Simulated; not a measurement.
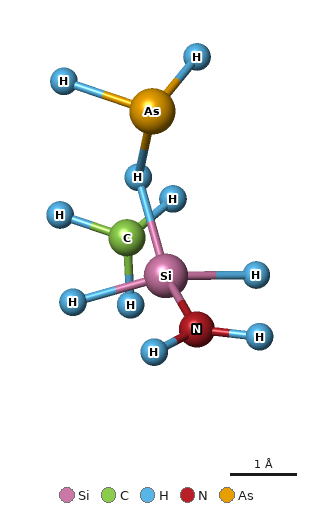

This is the input geometry for a constrained relaxation of CH$_{10}$AsNSi. A ball-and-stick model, seen from a free direction.

The reaction that was planned forms Si1–As7, C2–H6 and breaks Si1–C2, H6–As7 (atoms numbered from 1 in input order).

These are results of RKS PBE0-D4/def2-SVP, not measurements.

Input
```yaml
crystal:
  periodic: [false, false, false]
  atoms:
    - {symbol: Si, position_ang: [-0.044600, -0.086600, -0.766000]}
    - {symbol: C, position_ang: [0.178900, -1.499700, 1.007700]}
    - {symbol: H, position_ang: [1.414500, -0.241100, -0.886900]}
    - {symbol: H, position_ang: [-1.460400, -0.487000, -0.719500]}
    - {symbol: N, position_ang: [-0.198400, 0.650200, -2.332700]}
    - {symbol: H, position_ang: [0.042700, 0.092600, 0.984400]}
    - {symbol: As, position_ang: [-0.117200, 1.925700, 0.886400]}
    - {symbol: H, position_ang: [1.100100, -1.474900, 1.587000]}
    - {symbol: H, position_ang: [0.225300, -2.392400, 0.390400]}
    - {symbol: H, position_ang: [-0.667500, -1.629300, 1.679400]}
    - {symbol: H, position_ang: [-1.076900, 0.857000, -2.777200]}
    - {symbol: H, position_ang: [0.575100, 1.001400, -2.871600]}
    - {symbol: H, position_ang: [1.067600, 1.740100, 1.800500]}
    - {symbol: H, position_ang: [-1.039200, 1.544200, 2.018100]}
basis:
  gaussian: {orbitals: def2-SVP}
hamiltonian: {xc: pbe0, dispersion: d4}
relax: {f_tol: 0.04, max_steps: 150, escape_saddle: false, constraints: [{distance: [0, 6]}, {distance: [1, 5]}, {distance: [0, 1]}, {distance: [5, 6]}]}
```

Launched with:
```bash
dft run in.yaml --threads 8 --pin off --events-out ev --progress --plain --max-ram 19148MiB
```

Where does the constrained relaxation end?

Answer. The largest move after the best rigid fit is that of H4, 1.27 Å. Largest moves by element: H 1.27 Å, N 0.67 Å, As 0.55 Å, Si 0.51 Å, C 0.42 Å. Near-neighbour distances that change, for instance: Si1–H6 1.762 → 1.790 Å, As7–H13 1.508 → 1.528 Å, Si1–H3 1.472 → 1.490 Å, C2–H10 1.088 → 1.099 Å. Among the angles between lasting bonds that change: H3–Si1–H4 158.0° → 143.0°, H6–As7–H14 76.2° → 86.0°, H6–As7–H13 77.1° → 86.0°. Over 13 accepted moves (14 points after the start) the energy falls by 34.2 kJ/mol. The largest force component left free by the constraints goes from 0.62 to 0.015 eV/Å. The line search rejected the trial step at point 3 of the run, counted from 0. Cost: 29 s on 8 threads of Arm Neoverse V1, with other jobs on the host.

History of the run:

```csv
step,"E − E(0), kJ/mol","largest force component, eV/Å",note
0,0.00,0.6242,
1,-10.87,0.2989,
2,-12.73,0.1612,
3,-11.77,0.4707,rejected
4,-14.15,0.0611,
5,-15.49,0.0887,
6,-17.55,0.1763,
7,-19.83,0.5041,
8,-25.42,0.3148,
9,-29.03,0.3379,
10,-30.83,0.3204,
11,-32.26,0.2731,
12,-33.56,0.1463,
13,-34.12,0.0633,
14,-34.20,0.0147,
```

Final geometry:

```xyz
14

Si   -0.0763    0.4152   -0.7147
C     0.1553   -1.4351    0.5951
H     1.3013    0.9828   -0.6858
H    -1.5105    0.7587   -0.4998
N    -0.1530   -0.0175   -2.3882
H     0.0607    0.0966    1.0415
As   -0.0575    1.8941    1.4295
H     1.1194   -1.4967    1.1196
H     0.1373   -2.1767   -0.2212
H    -0.6830   -1.6302    1.2793
H    -1.0029   -0.3404   -2.8366
H     0.6717   -0.2040   -2.9474
H     1.1350    1.6620    2.3556
H    -1.0975    1.4913    2.4730
```

The end point in the same view:

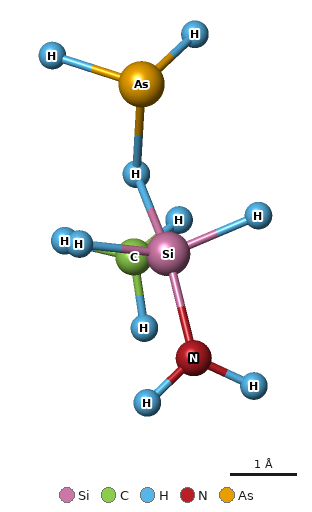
